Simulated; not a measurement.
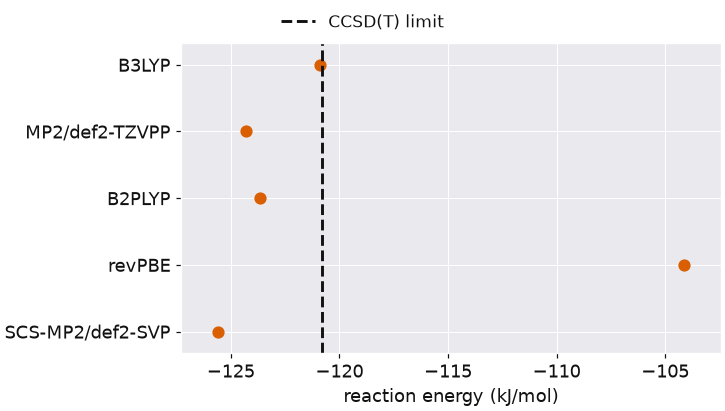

Electronic reaction energy of CH₇BOSi (BOC[SiH3]) + GeH₄O ([OH][GeH3]) → GeSiH₆O ([SiH3][O][GeH3]) + CH₅BO (BOC) (SMILES in brackets) at several levels (functionals in def2-TZVPP unless a basis is named), isolated molecules at PBE0-D4 triple-zeta geometries, minima by their frequencies, no zero-point or thermal terms. The line is frozen-core CCSD(T) at the basis limit (MP2 extrapolated from triple and quadruple zeta, plus CCSD(T) less MP2 in a smaller set). B2PLYP holds a correlation term that converges slowly with the basis, so part of the distance to the limit is basis error. No dispersion term is added to B2PLYP. The distance of MP2/def2-TZVPP and SCS-MP2/def2-SVP to the limit includes basis error.

Which level comes closest to the line (CCSD(T) limit), and which misses most?

Closest B3LYP (−120.9 kJ/mol), against −120.8 kJ/mol; farthest revPBE (−104.2 kJ/mol).

Give the values.

```
           level  kJ/mol  less CCSD(T) limit
           B3LYP  −120.9                −0.1
  MP2/def2-TZVPP  −124.3                −3.5
          B2PLYP  −123.7                −2.9
          revPBE  −104.2                16.6
SCS-MP2/def2-SVP  −125.6                −4.8
   CCSD(T) limit  −120.8                 0.0
```

Known limits of this run: no scalar relativity up to krypton; outer-core shells are correlated without core-valence functions, which makes the correlated values less sure; one conformer of each flexible molecule.
